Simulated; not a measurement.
# Geometry relaxation, with input and output: C₂H₈GaP (part 2 of 2)

C₂H₈GaP (GaMe2(PH2)); RKS PBE0-D4/def2-SVP. The geometry: GFN2-xTB start.

Geometry of the input (Å):
```
Ga -0.2539  -0.0845  0.0388
C  1.8075  -0.1136  0.0184
H  2.1981  -0.9979  -0.4965
H  2.2018  -0.1288  1.0403
H  2.2064  0.7752  -0.4771
C  -1.2395  1.7164  0.0340
H  -1.0463  2.2656  -0.8928
H  -0.9075  2.3502  0.8618
H  -2.3213  1.5775  0.1247
P  -1.4398  -2.1403  0.0548
H  -0.7862  -2.5062  -1.1275
H  -0.4194  -2.7136  0.8214
```

### Trajectory as extended XYZ, continued
```
12
Properties=species:S:1:pos:R:3:forces:R:3 step=5 energy=-63847.53268 accepted=F
Ga   -0.1987   -0.0410    0.0536    0.0223  -0.0486   0.1454
C     1.7744   -0.0853    0.0738    0.0102   0.1033  -0.0379
H     2.1672   -0.9513   -0.4788   -0.0165  -0.0173  -0.0244
H     2.1280   -0.1830    1.1145   -0.0270   0.0060   0.0191
H     2.2113    0.8360   -0.3429    0.0140  -0.0285   0.0191
C    -1.2080    1.6529   -0.0219   -0.0377  -0.0148  -0.1712
H    -1.0244    2.1639   -0.9831    0.0109  -0.0160   0.0239
H    -0.8697    2.3426    0.7687    0.0207  -0.0442   0.0273
H    -2.2925    1.5030    0.0800    0.0099   0.0007   0.0269
P    -1.3568   -2.0842    0.2901    0.6175  -0.3776  -0.5726
H    -1.2008   -2.3344   -1.1541   -0.1149   0.1486   0.6994
H    -0.1302   -2.8191    0.6001   -0.5094   0.2885  -0.1551
12
Properties=species:S:1:pos:R:3:forces:R:3 step=6 energy=-63847.54946
Ga   -0.1997   -0.0448    0.0525    0.0104  -0.0199   0.1074
C     1.7716   -0.0815    0.0571    0.0065   0.0557  -0.0292
H     2.1580   -0.9547   -0.4890    0.0028  -0.0091  -0.0098
H     2.1307   -0.1652    1.0968   -0.0048   0.0005   0.0175
H     2.2028    0.8350   -0.3745    0.0141  -0.0149   0.0147
C    -1.2061    1.6484   -0.0120   -0.0203  -0.0132  -0.1137
H    -1.0115    2.1709   -0.9640   -0.0017   0.0022   0.0144
H    -0.8681    2.3216    0.7930    0.0090  -0.0200   0.0133
H    -2.2907    1.4982    0.0850    0.0021   0.0104   0.0105
P    -1.3752   -2.0785    0.2404    0.1012  -0.0504  -0.0722
H    -1.1018   -2.3473   -1.1481   -0.0685   0.0300   0.0945
H    -0.2100   -2.8019    0.6628   -0.0507   0.0286  -0.0475
12
Properties=species:S:1:pos:R:3:forces:R:3 step=7 energy=-63847.55995
Ga   -0.1900   -0.0460    0.0755    0.0084  -0.0079   0.0007
C     1.7815   -0.0728    0.0695   -0.0027   0.0262   0.0117
H     2.1641   -0.9445   -0.4827    0.0013   0.0008   0.0022
H     2.1430   -0.1626    1.1082    0.0130  -0.0029   0.0043
H     2.2125    0.8445   -0.3594    0.0048  -0.0011   0.0110
C    -1.2071    1.6402   -0.0275   -0.0036  -0.0312  -0.0359
H    -1.0034    2.1606   -0.9780    0.0044  -0.0066   0.0044
H    -0.8783    2.3144    0.7809   -0.0024  -0.0013   0.0010
H    -2.2917    1.4877    0.0635   -0.0006   0.0083  -0.0034
P    -1.3592   -2.0782    0.2812    0.1426  -0.1084  -0.0982
H    -1.1930   -2.3105   -1.1336   -0.0626   0.0556   0.1619
H    -0.1784   -2.8328    0.6024   -0.1026   0.0685  -0.0597
12
Properties=species:S:1:pos:R:3:forces:R:3 step=8 energy=-63847.57056
Ga   -0.1778   -0.0563    0.0903   -0.0253   0.0306   0.0330
C     1.7951   -0.0653    0.0872   -0.0256  -0.0116   0.0137
H     2.1787   -0.9308   -0.4746    0.0138   0.0086   0.0070
H     2.1600   -0.1640    1.1239    0.0041  -0.0051  -0.0035
H     2.2208    0.8570   -0.3352    0.0008   0.0083   0.0032
C    -1.2079    1.6216   -0.0471    0.0160  -0.0431  -0.0028
H    -0.9904    2.1383   -0.9959    0.0009   0.0030  -0.0067
H    -0.8941    2.2998    0.7647   -0.0036  -0.0010  -0.0110
H    -2.2932    1.4666    0.0311    0.0021  -0.0006  -0.0149
P    -1.3434   -2.0836    0.3424    0.3200  -0.1299  -0.2665
H    -1.3171   -2.2324   -1.1018   -0.0465   0.0213   0.3335
H    -0.1308   -2.8509    0.5152   -0.2568   0.1194  -0.0850
12
Properties=species:S:1:pos:R:3:forces:R:3 step=9 energy=-63847.59552
Ga   -0.1500   -0.0521    0.1022   -0.0817  -0.1086   0.0175
C     1.8208   -0.0485    0.1072    0.0046   0.0103   0.0080
H     2.2084   -0.9022   -0.4696    0.0114   0.0010   0.0066
H     2.1859   -0.1644    1.1417    0.0065  -0.0065   0.0044
H     2.2447    0.8816   -0.3001   -0.0055   0.0063   0.0090
C    -1.2064    1.6043   -0.0696    0.0067  -0.0133  -0.0010
H    -0.9681    2.1294   -1.0089    0.0059  -0.0092  -0.0029
H    -0.9315    2.2854    0.7539   -0.0087  -0.0019  -0.0089
H    -2.2911    1.4312   -0.0268    0.0085  -0.0052  -0.0095
P    -1.3028   -2.0885    0.4011    0.1389   0.0938  -0.0861
H    -1.4939   -2.1830   -1.0223   -0.0109  -0.0047   0.1273
H    -0.1161   -2.8932    0.3913   -0.0758   0.0380  -0.0645
12
Properties=species:S:1:pos:R:3:forces:R:3 step=10 energy=-63847.61370
Ga   -0.1092   -0.0554    0.1030   -0.0281  -0.0663   0.0075
C     1.8601   -0.0295    0.1197    0.0259   0.0373   0.0002
H     2.2622   -0.8653   -0.4740   -0.0004   0.0091   0.0052
H     2.2203   -0.1670    1.1532    0.0042  -0.0026   0.0040
H     2.2768    0.9149   -0.2633   -0.0151  -0.0223   0.0164
C    -1.2078    1.5670   -0.0926    0.0138   0.0985  -0.0001
H    -0.9499    2.1136   -1.0152   -0.0061  -0.0176   0.0243
H    -0.9861    2.2459    0.7509   -0.0219  -0.0292  -0.0487
H    -2.2889    1.3630   -0.0927    0.0405  -0.0132  -0.0070
P    -1.2727   -2.0531    0.4589    0.0747  -0.1035  -0.1491
H    -1.6502   -2.0995   -0.9298   -0.0114   0.0115   0.1660
H    -0.1546   -2.9347    0.2819   -0.0760   0.0984  -0.0186
12
Properties=species:S:1:pos:R:3:forces:R:3 step=11 energy=-63847.62106
Ga   -0.0986   -0.0702    0.1115   -0.0718   0.0224  -0.0099
C     1.8703   -0.0204    0.1384    0.0321  -0.0134   0.0087
H     2.2844   -0.8424   -0.4665    0.0086   0.0132   0.0093
H     2.2292   -0.1694    1.1708    0.0041  -0.0023  -0.0026
H     2.2775    0.9340   -0.2297   -0.0278  -0.0201   0.0127
C    -1.1962    1.5504   -0.1126   -0.0325   0.0803   0.0227
H    -0.9208    2.1000   -1.0283    0.0005  -0.0269   0.0207
H    -1.0055    2.2320    0.7367   -0.0142  -0.0412  -0.0540
H    -2.2751    1.3342   -0.1408    0.0464   0.0114  -0.0089
P    -1.2392   -2.0719    0.5051    0.1900  -0.1807  -0.4709
H    -1.8107   -2.0664   -0.8328    0.1862  -0.0040   0.4343
H    -0.1152   -2.9099    0.1483   -0.3216   0.1611   0.0379
12
Properties=species:S:1:pos:R:3:forces:R:3 step=12 energy=-63847.64448
Ga   -0.0875   -0.0700    0.1060   -0.0808  -0.0397  -0.0171
C     1.8797   -0.0109    0.1628    0.0012  -0.0066   0.0111
H     2.3094   -0.8156   -0.4541    0.0098   0.0185  -0.0059
H     2.2219   -0.1833    1.1968    0.0124   0.0110   0.0068
H     2.2787    0.9563   -0.1765    0.0223  -0.0050   0.0044
C    -1.1925    1.5461   -0.1388    0.0041  -0.0115   0.0409
H    -0.9150    2.0846   -1.0597    0.0092  -0.0246   0.0083
H    -1.0036    2.2338    0.7038   -0.0079  -0.0007  -0.0230
H    -2.2697    1.3277   -0.1671    0.0101   0.0038  -0.0138
P    -1.1623   -2.1027    0.5277    0.0569   0.0380  -0.0598
H    -1.9347   -2.0466   -0.6772    0.0329  -0.0149   0.0583
H    -0.1245   -2.9195   -0.0238   -0.0702   0.0318  -0.0103
12
Properties=species:S:1:pos:R:3:forces:R:3 step=13 energy=-63847.64778
Ga   -0.0709   -0.0812    0.0567   -0.0474   0.0351   0.1971
C     1.8936    0.0032    0.1818    0.0251  -0.0054  -0.0903
H     2.3554   -0.7856   -0.4324    0.0276   0.0031   0.0154
H     2.2052   -0.1747    1.2246   -0.0242  -0.0137   0.0067
H     2.2975    0.9768   -0.1323   -0.0014   0.0119  -0.0047
C    -1.1884    1.5290   -0.1551    0.0238   0.0165  -0.0949
H    -0.9156    2.0656   -1.0790   -0.0099   0.0031   0.0131
H    -0.9956    2.2200    0.6825    0.0150  -0.0115   0.0097
H    -2.2653    1.3125   -0.1834   -0.0068  -0.0202  -0.0008
P    -1.1041   -2.1108    0.5406    0.0266  -0.0024  -0.0598
H    -2.0449   -2.0360   -0.5313   -0.0097  -0.0063   0.0060
H    -0.1668   -2.9187   -0.1727   -0.0187  -0.0101   0.0024
12
Properties=species:S:1:pos:R:3:forces:R:3 step=14 energy=-63847.65101
Ga   -0.0701   -0.0798    0.0918    0.0330   0.0275  -0.0651
C     1.8986    0.0090    0.1864   -0.0185   0.0026   0.0313
H     2.3643   -0.7711   -0.4352   -0.0040  -0.0057  -0.0098
H     2.2138   -0.1806    1.2264    0.0141   0.0032  -0.0030
H     2.2952    0.9893   -0.1167   -0.0107  -0.0012  -0.0027
C    -1.1852    1.5261   -0.1627   -0.0007  -0.0195   0.0435
H    -0.9165    2.0497   -1.0944    0.0156  -0.0200  -0.0048
H    -0.9910    2.2274    0.6660   -0.0139   0.0189  -0.0052
H    -2.2612    1.3023   -0.1823    0.0007   0.0060  -0.0068
P    -1.0947   -2.1185    0.5366   -0.0320  -0.0569   0.0162
H    -2.0679   -2.0283   -0.5045    0.0058   0.0233   0.0059
H    -0.1852   -2.9256   -0.2115    0.0106   0.0217   0.0005
12
Properties=species:S:1:pos:R:3:forces:R:3 step=15 energy=-63847.65214
Ga   -0.0700   -0.0829    0.0990   -0.0030  -0.0004   0.0015
C     1.8978    0.0086    0.1905   -0.0027   0.0018  -0.0051
H     2.3602   -0.7679   -0.4388   -0.0012   0.0007   0.0021
H     2.2216   -0.1840    1.2271    0.0060  -0.0009   0.0018
H     2.2899    0.9907   -0.1130   -0.0063  -0.0017   0.0010
C    -1.1858    1.5214   -0.1599    0.0057  -0.0007   0.0046
H    -0.9112    2.0311   -1.0979    0.0044  -0.0066   0.0028
H    -0.9940    2.2346    0.6593   -0.0043   0.0043  -0.0048
H    -2.2624    1.3014   -0.1835    0.0019  -0.0051  -0.0003
P    -1.0952   -2.1268    0.5407    0.0007   0.0042   0.0000
H    -2.0680   -2.0119   -0.4985    0.0028  -0.0005   0.0003
H    -0.1830   -2.9144   -0.2251   -0.0040   0.0049  -0.0040
12
Properties=species:S:1:pos:R:3:forces:R:3 step=16 energy=-63847.65233
Ga   -0.0685   -0.0849    0.1065   -0.0069   0.0002   0.0035
C     1.8992    0.0097    0.1944    0.0003  -0.0013  -0.0022
H     2.3615   -0.7633   -0.4394   -0.0015   0.0016   0.0027
H     2.2280   -0.1851    1.2290    0.0026  -0.0001  -0.0014
H     2.2867    0.9939   -0.1079   -0.0034  -0.0017   0.0013
C    -1.1847    1.5173   -0.1599    0.0048   0.0064   0.0015
H    -0.9078    2.0180   -1.1023    0.0001  -0.0016   0.0031
H    -0.9956    2.2388    0.6526   -0.0021  -0.0016  -0.0062
H    -2.2610    1.2960   -0.1850    0.0012  -0.0035   0.0008
P    -1.0927   -2.1305    0.5427    0.0063  -0.0019  -0.0181
H    -2.0766   -2.0037   -0.4854    0.0083   0.0008   0.0082
H    -0.1883   -2.9062   -0.2453   -0.0098   0.0027   0.0068
```

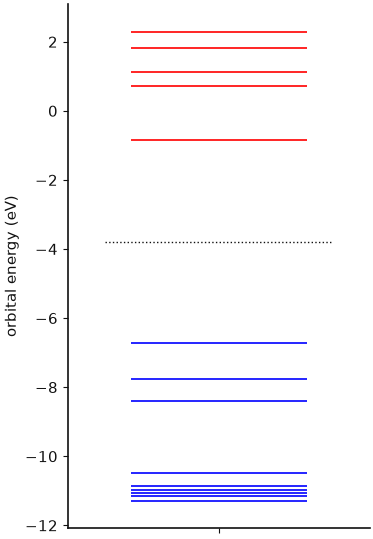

**Figure 1.** Orbital energies near the frontier; the dotted line parts filled from empty levels, and levels within 0.02 eV of each other stand side by side. Highest filled −6.72 eV, lowest empty −0.84 eV, 5.88 eV apart.

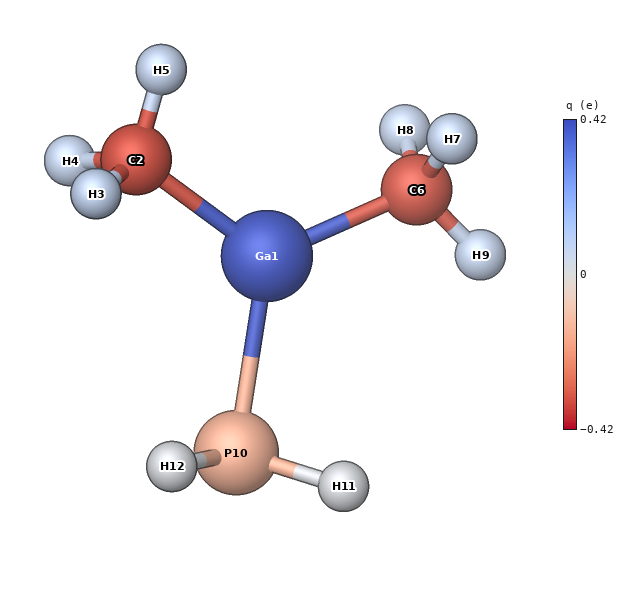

**Figure 2.** Mulliken charges, as the colour of each atom (ball-and-stick view, seen at a tilt; atoms are numbered from 1 in the order of the input; Mulliken charges depend strongly on the basis). By element: Ga +0.40, C −0.34 to −0.33, H +0.01 to +0.07 and P −0.16 e.

The PBE0-D4/def2-SVP relaxation behind this (12 atoms in its input) took 24 s (wall time) on 4 threads of Arm Neoverse V2. The command was `dft run in.yaml --threads 4 --pin off --events-out ev --progress --plain --max-ram 3916MiB`. The host was shared, and the program was a development build.
